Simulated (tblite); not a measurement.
Geometry relaxation, with input and output: CH$_{11}$O$_{2}$PSi$_{3}$ (part 1 of 2)

System: CH$_{11}$O$_{2}$PSi$_{3}$.
Method: GFN2-xTB geometry optimisation, gas phase (tblite 0.8.0).

It belongs to a series of runs on one base structure; here: constitutional isomer.

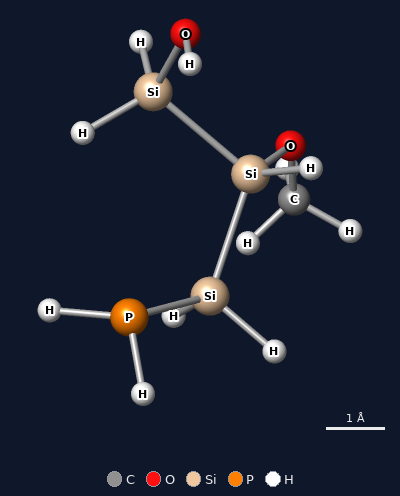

Figure 1. The starting structure (ball-and-stick view, seen at a tilt).

### Key numbers

| quantity | value |
| --- | --- |
| outcome | converged |
| total energy | −643.9569 eV |
| hardware | 1 CPU thread, shared host |
| wall time | 3 s |
| peak memory | 0.18 GiB |

### Input file
```
{"job": {"kind": "relax", "xc": "GFN2-xTB", "basis": "xTB"}, "charge": 0, "multiplicity": 1}
C      0.094800    -2.704900     0.477200
O      0.978600    -1.742400     0.880700
Si     0.466100    -0.145800     0.754500
Si     1.982800     0.924200    -0.518500
O      2.879700     1.905300     0.567000
Si    -1.590500     0.095600    -0.065200
P     -1.941300     2.177000    -0.741600
H     -0.516000    -3.108600     1.321200
H     -0.605000    -2.383000    -0.309900
H      0.684900    -3.539000     0.045300
H      0.445200     0.415300     2.120700
H      2.916500    -0.059000    -1.085900
H      1.344100     1.663800    -1.583300
H      2.316900     2.627600     0.908300
H     -2.630500    -0.187500     0.951000
H     -1.825500    -0.837300    -1.154000
H     -1.705600     2.354400    -2.148000
H     -3.304000     2.550700    -0.431200
```

The first line tells a small driver script what to run in tblite; the rest is the geometry in Å.

Run as:
```bash
OMP_NUM_THREADS=1 python <driver script> task.json out
```

### The program's output
```
step      E/eV     max force
  0    -642.57721    2.142
  1    -642.90700    1.304
  2    -643.10286    1.096
  3    -643.24020    1.184
  4    -643.43155    0.964
  5    -643.48557    0.741
  6    -643.53468    0.491
  7    -643.55935    0.426
  8    -643.59001    0.588
  9    -643.62259    0.643
 10    -643.65100    0.462
 11    -643.67907    0.439
 12    -643.70190    0.302
 13    -643.71254    0.254
 14    -643.71833    0.192
 15    -643.72289    0.213
 16    -643.72724    0.227
 17    -643.73187    0.152
 18    -643.73576    0.139
 19    -643.73890    0.156
 20    -643.74197    0.198
 21    -643.74512    0.205
 22    -643.74773    0.134
 23    -643.74960    0.082
 24    -643.75109    0.092
 25    -643.75282    0.155
 26    -643.75540    0.209
 27    -643.75886    0.210
 28    -643.76319    0.147
 29    -643.76830    0.192
 30    -643.77388    0.238
 31    -643.77981    0.253
 32    -643.78650    0.270
 33    -643.79326    0.200
 34    -643.79877    0.195
 35    -643.80384    0.187
 36    -643.81067    0.244
 37    -643.81882    0.247
 38    -643.82182    0.337
 39    -643.82720    0.330
 40    -643.83202    0.148
 41    -643.83430    0.118
 42    -643.83986    0.126
 43    -643.84168    0.107
 44    -643.84349    0.067
 45    -643.84465    0.079
 46    -643.84606    0.096
 47    -643.84754    0.103
 48    -643.84906    0.113
 49    -643.85018    0.070
 50    -643.85093    0.071
 51    -643.85146    0.067
 52    -643.85196    0.062
 53    -643.85253    0.066
 54    -643.85323    0.071
 55    -643.85398    0.080
 56    -643.85483    0.088
 57    -643.85590    0.104
 58    -643.85721    0.086
 59    -643.85853    0.086
 60    -643.85963    0.076
 61    -643.86055    0.068
 62    -643.86146    0.073
 63    -643.86238    0.103
 64    -643.86330    0.090
 65    -643.86428    0.083
 66    -643.86551    0.095
 67    -643.86697    0.114
 68    -643.86830    0.103
 69    -643.86917    0.078
 70    -643.86979    0.084
 71    -643.87028    0.076
 72    -643.87089    0.087
 73    -643.87131    0.060
 74    -643.87167    0.040
 75    -643.87203    0.043
 76    -643.87238    0.063
 77    -643.87303    0.070
 78    -643.87366    0.060
 79    -643.87424    0.075
 80    -643.87479    0.078
 81    -643.87555    0.096
 82    -643.87668    0.110
 83    -643.87804    0.114
 84    -643.87918    0.082
 85    -643.87996    0.067
 86    -643.88052    0.093
 87    -643.88137    0.079
 88    -643.88240    0.068
 89    -643.88407    0.058
 90    -643.88467    0.068
 91    -643.88552    0.083
 92    -643.88648    0.085
 93    -643.88787    0.128
 94    -643.88992    0.153
 95    -643.89151    0.232
 96    -643.89487    0.139
 97    -643.89678    0.144
 98    -643.89848    0.103
 99    -643.89970    0.105
100    -643.90194    0.151
101    -643.90506    0.173
102    -643.90936    0.169
103    -643.91355    0.163
104    -643.91001    0.312
105    -643.91654    0.202
106    -643.91825    0.107
107    -643.91946    0.066
108    -643.92077    0.090
109    -643.92200    0.143
110    -643.92424    0.109
111    -643.92494    0.105
112    -643.92570    0.070
113    -643.92636    0.049
114    -643.92704    0.060
115    -643.92760    0.068
116    -643.92833    0.070
117    -643.92938    0.087
118    -643.93075    0.089
119    -643.93195    0.065
120    -643.93249    0.044
121    -643.93273    0.033
122    -643.93291    0.029
123    -643.93318    0.045
124    -643.93362    0.063
125    -643.93417    0.060
126    -643.93474    0.045
127    -643.93526    0.060
128    -643.93574    0.053
129    -643.93619    0.057
130    -643.93659    0.048
131    -643.93692    0.043
132    -643.93728    0.035
133    -643.93776    0.042
134    -643.93839    0.046
135    -643.93901    0.048
136    -643.93953    0.068
137    -643.93996    0.044
138    -643.94043    0.083
139    -643.94099    0.072
140    -643.94172    0.073
141    -643.94259    0.076
142    -643.94356    0.090
143    -643.94492    0.115
144    -643.94523    0.161
145    -643.94683    0.107
146    -643.94728    0.071
147    -643.94792    0.080
148    -643.94857    0.127
149    -643.95016    0.194
150    -643.95181    0.197
151    -643.95347    0.133
152    -643.95441    0.069
153    -643.95493    0.082
154    -643.95530    0.083
155    -643.95562    0.054
156    -643.95583    0.048
157    -643.95594    0.029
158    -643.95609    0.035
159    -643.95633    0.031
160    -643.95654    0.034
161    -643.95672    0.021
162    -643.95683    0.018
163    -643.95687    0.012
164    -643.95689    0.009
```

### Trajectory as extended XYZ (Å, eV, eV/Å), 12 of the 165 frames kept, from step=0 to step=164
```
18
Properties=species:S:1:pos:R:3:forces:R:3 step=0 energy=-642.57721
C     0.0948   -2.7049    0.4772   -0.4100  -1.8220  -0.2530
O     0.9786   -1.7424    0.8807   -0.7100   1.7730  -0.0750
Si    0.4661   -0.1458    0.7545    1.4820  -0.5680   1.0860
Si    1.9828    0.9242   -0.5185    1.7470   0.4210   1.1650
O     2.8797    1.9053    0.5670   -1.7250  -0.1690  -1.2310
Si   -1.5905    0.0956   -0.0652   -1.7050  -0.0830  -0.2630
P    -1.9413    2.1770   -0.7416    0.3270   1.4380   0.4400
H    -0.5160   -3.1086    1.3212    0.4240   0.2880  -0.4190
H    -0.6050   -2.3830   -0.3099    0.2340  -0.0900   0.3110
H     0.6849   -3.5390    0.0453   -0.2520   0.1710   0.2840
H     0.4452    0.4153    2.1207   -0.0420  -0.2240   0.1760
H     2.9165   -0.0590   -1.0859    0.1670   0.3920  -0.0190
H     1.3441    1.6638   -1.5833   -0.0040   0.4090  -0.3070
H     2.3169    2.6276    0.9083    0.7930  -0.6190  -0.1920
H    -2.6305   -0.1875    0.9510    0.0110   0.0610  -0.2680
H    -1.8255   -0.8373   -1.1540   -0.3140  -0.2070  -0.3380
H    -1.7056    2.3544   -2.1480   -0.9270  -0.4960   0.8870
H    -3.3040    2.5507   -0.4312    0.9030  -0.6740  -0.9850
18
Properties=species:S:1:pos:R:3:forces:R:3 step=15 energy=-643.72289
C     0.0609   -2.8051    0.4796    0.0100  -0.0250   0.0060
O     0.8080   -1.6821    0.8196    0.0590  -0.0510  -0.0390
Si    0.4741   -0.0903    0.8062   -0.0590  -0.0730  -0.0100
Si    2.0758    0.9376   -0.5109    0.0850  -0.0360   0.0580
O     2.9259    2.0113    0.3664   -0.0200   0.0190   0.0530
Si   -1.6656    0.1751   -0.0535   -0.2070   0.0400  -0.0320
P    -1.8566    2.3523   -0.6129   -0.0300  -0.0340   0.0420
H    -0.4897   -3.1766    1.3493    0.0670   0.0020  -0.0310
H    -0.6582   -2.5753   -0.3122    0.0470  -0.0480   0.0530
H     0.7588   -3.5694    0.1308   -0.0880  -0.0420   0.0250
H     0.4220    0.2790    2.2475    0.0270   0.0030  -0.0820
H     3.1480    0.1370   -1.0930    0.0450  -0.0140   0.0290
H     1.4224    1.6695   -1.6044   -0.0880   0.0160  -0.0890
H     2.4705    2.6374    0.9205    0.0840   0.0960   0.0260
H    -2.8052   -0.1370    0.8332    0.0360   0.0500   0.0120
H    -2.0377   -0.6459   -1.2321    0.0590   0.0760   0.0260
H    -1.8287    2.1250   -1.9725   -0.0340   0.0150   0.0150
H    -3.2333    2.3640   -0.5733    0.0050   0.0040  -0.0620
18
Properties=species:S:1:pos:R:3:forces:R:3 step=30 energy=-643.77388
C     0.0757   -2.8857    0.4835    0.0300   0.1170   0.0340
O     0.8494   -1.7310    0.5905   -0.0170   0.1470  -0.0400
Si    0.4725   -0.1527    0.7422   -0.1390   0.1530  -0.1180
Si    2.1051    0.9493   -0.4727    0.0730  -0.0260   0.0160
O     2.9490    2.0287    0.4073   -0.1260  -0.0020  -0.0020
Si   -1.7114    0.2284   -0.0446    0.0700  -0.1070   0.0710
P    -1.9549    2.4034   -0.5756    0.0120   0.0450  -0.0120
H    -0.3939   -3.1314    1.4382    0.0500  -0.0230   0.0240
H    -0.7124   -2.7453   -0.2605    0.0180  -0.0640  -0.0020
H     0.7425   -3.6944    0.1778   -0.1030  -0.0170   0.0220
H     0.4259    0.2152    2.1837   -0.0110  -0.1510   0.0080
H     3.2453    0.1957   -0.9746    0.0230  -0.0700  -0.0660
H     1.4373    1.6356   -1.5994    0.0580   0.0060   0.0530
H     2.5529    2.7591    0.8720   -0.0260   0.0140   0.0000
H    -2.8448   -0.0700    0.8490    0.0090   0.0010   0.0740
H    -2.0934   -0.5715   -1.2255    0.0100  -0.0090  -0.0570
H    -1.8240    2.1835   -1.9275    0.0680   0.0410  -0.0560
H    -3.3296    2.3895   -0.6757    0.0010  -0.0570   0.0510
18
Properties=species:S:1:pos:R:3:forces:R:3 step=45 energy=-643.84465
C     0.0906   -2.8838    0.4966    0.0020  -0.0100   0.0140
O     0.7913   -1.7155    0.2081   -0.0160   0.0130   0.0060
Si    0.4404   -0.1769    0.6197    0.0220   0.0090   0.0100
Si    2.1679    0.9342   -0.4354   -0.0160   0.0130  -0.0660
O     2.8983    2.0395    0.5126   -0.0530  -0.0530  -0.0030
Si   -1.7523    0.2641   -0.0546    0.0220   0.0520  -0.0320
P    -2.0389    2.4514   -0.5315   -0.0200  -0.0310   0.0040
H    -0.1998   -2.9203    1.5472    0.0400   0.0040   0.0650
H    -0.8191   -2.9561   -0.1047    0.0300   0.0510  -0.0520
H     0.7434   -3.7274    0.2731   -0.0210  -0.0420  -0.0060
H     0.3909   -0.1032    2.1056    0.0240  -0.0030  -0.0050
H     3.3309    0.1771   -0.8857    0.0160  -0.0170   0.0330
H     1.5958    1.6430   -1.5952    0.0130   0.0090  -0.0330
H     2.4841    2.8570    0.7676   -0.0260   0.0160   0.0360
H    -2.8122   -0.0150    0.9340   -0.0090  -0.0110  -0.0160
H    -2.1824   -0.5299   -1.2242   -0.0430   0.0070   0.0110
H    -1.7464    2.3426   -1.8765    0.0310  -0.0280   0.0330
H    -3.3911    2.3256   -0.7686    0.0060   0.0210   0.0010
18
Properties=species:S:1:pos:R:3:forces:R:3 step=60 energy=-643.85963
C     0.1060   -2.8766    0.5085   -0.0390   0.0300   0.0100
O     0.8167   -1.7233    0.1799   -0.0470  -0.0270   0.0110
Si    0.4390   -0.1845    0.5721    0.0450  -0.0140   0.0050
Si    2.1651    0.9303   -0.4776    0.0080   0.0230  -0.0120
O     2.8161    2.0397    0.5199    0.0090   0.0100   0.0110
Si   -1.7732    0.2543   -0.0512   -0.0280  -0.0420   0.0040
P    -2.0360    2.4447   -0.4938    0.0160   0.0540   0.0030
H    -0.1392   -2.8912    1.5733    0.0510  -0.0370  -0.0130
H    -0.8302   -2.9130   -0.0548    0.0110  -0.0390  -0.0140
H     0.7186   -3.7462    0.2625   -0.0340   0.0680   0.0070
H     0.4387   -0.1094    2.0619   -0.0250   0.0200  -0.0410
H     3.3549    0.1701   -0.8442    0.0340   0.0030   0.0300
H     1.6872    1.6358   -1.6791   -0.0480  -0.0230  -0.0240
H     2.3570    2.8213    0.8104   -0.0170  -0.0110   0.0000
H    -2.8213   -0.0329    0.9507    0.0310   0.0080  -0.0100
H    -2.2657   -0.4994   -1.2240    0.0160  -0.0190   0.0160
H    -1.6679    2.3399   -1.8200    0.0180   0.0070   0.0160
H    -3.3744    2.3467   -0.8060   -0.0020  -0.0100   0.0000
18
Properties=species:S:1:pos:R:3:forces:R:3 step=75 energy=-643.87203
C     0.1012   -2.8867    0.5175   -0.0120  -0.0200  -0.0080
O     0.7772   -1.7411    0.1075    0.0220   0.0000   0.0290
Si    0.4359   -0.1945    0.4906    0.0200   0.0140   0.0010
Si    2.1891    0.9212   -0.5112   -0.0050   0.0190   0.0090
O     2.7230    2.0869    0.4911   -0.0020   0.0140   0.0040
Si   -1.7918    0.2515   -0.0554   -0.0310  -0.0190   0.0170
P    -2.0342    2.4556   -0.4322    0.0050   0.0040   0.0080
H    -0.0364   -2.8922    1.6009    0.0280  -0.0090  -0.0060
H    -0.8827   -2.9396    0.0461   -0.0240   0.0030  -0.0140
H     0.6920   -3.7540    0.2228   -0.0040  -0.0130   0.0040
H     0.4517   -0.0784    1.9750    0.0000  -0.0250   0.0350
H     3.4479    0.2197   -0.7421   -0.0120  -0.0010  -0.0050
H     1.7549    1.5568   -1.7678   -0.0050  -0.0250  -0.0150
H     2.1736    2.7784    0.8465   -0.0160   0.0040  -0.0200
H    -2.7953   -0.0360    0.9914    0.0210   0.0150  -0.0180
H    -2.3370   -0.5002   -1.2058    0.0140   0.0170  -0.0020
H    -1.5396    2.3967   -1.7196   -0.0020   0.0220  -0.0060
H    -3.3382    2.3621   -0.8670    0.0020   0.0000  -0.0140
```

Hardware used: one thread of Arm Neoverse N1. The machine was shared with other jobs.
